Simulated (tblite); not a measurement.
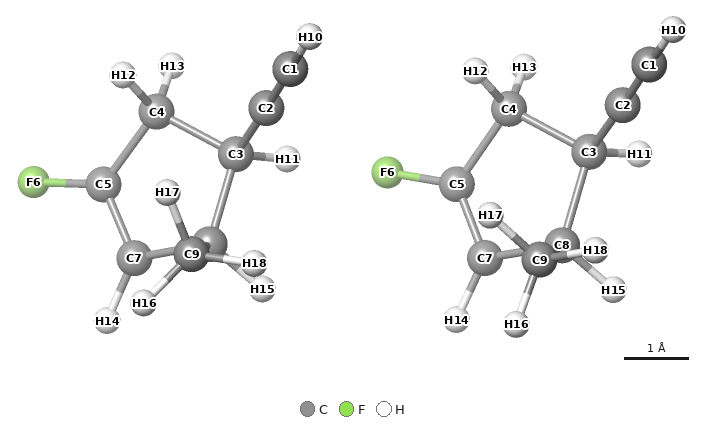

Two geometries of C8H9F, drawn at one scale. One is the start of a relaxation, the other its converged end. Style: ball-and-stick. Shown from a free direction.

Computed with GFN2-xTB geometry optimisation, gas phase (tblite). 

Question: Which one is relaxed?

Answer: The right one is the relaxed one. After 56 geometry steps the energy has fallen by 47.7 kJ/mol. The largest move after the best rigid fit is that of H17, 0.58 Å. Largest moves by element: H 0.58 Å, F 0.17 Å, C 0.14 Å. Some distances before and after: C3–C4 1.486 → 1.545 Å, C3–C8 1.513 → 1.559 Å, C7–C8 1.472 → 1.503 Å, C4–H12 1.121 → 1.094 Å. Among the angles between lasting bonds that change: C4–C5–F6 128.5° → 119.4°, C4–C3–H11 115.6° → 108.7°, H16–C9–H18 114.7° → 108.7°. Groups turn about C8–C9 by about 25°. Cost: 0.63 s on 1 thread of Arm Neoverse N1 (shared host).
